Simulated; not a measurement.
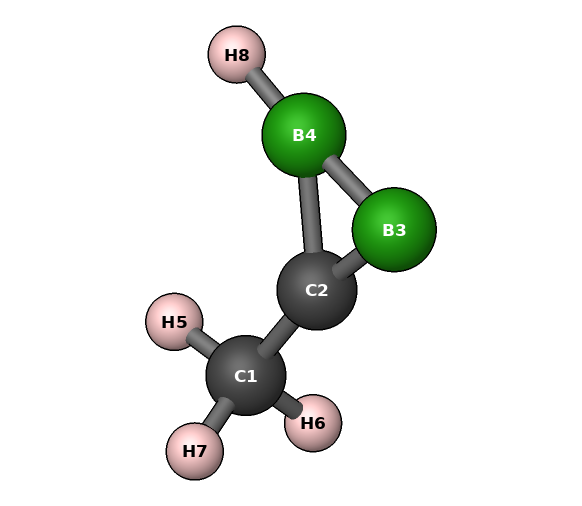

The questions are on Mulliken charges. Computed geometry: PBE0-D4/def2-TZVP optimisation. No frequency run is at hand to confirm it as a minimum. Properties computed with RKS PBE0-D4/def2-TZVP.

Give the Mulliken charges atom by atom.

```
atom  value (e)
  C1      −0.36
  C2       0.15
  B3      −0.34
  B4       0.02
  H5       0.15
  H6       0.15
  H7       0.15
  H8       0.07
```

Mulliken values depend strongly on the basis set and can even reverse the polarity of a bond.

The PBE0-D4/def2-TZVP relaxation behind this (8 atoms in its input) took 54 s (wall time) on 2 threads of Arm Neoverse V2. The host was shared, so the time is rough. The program was a development build.
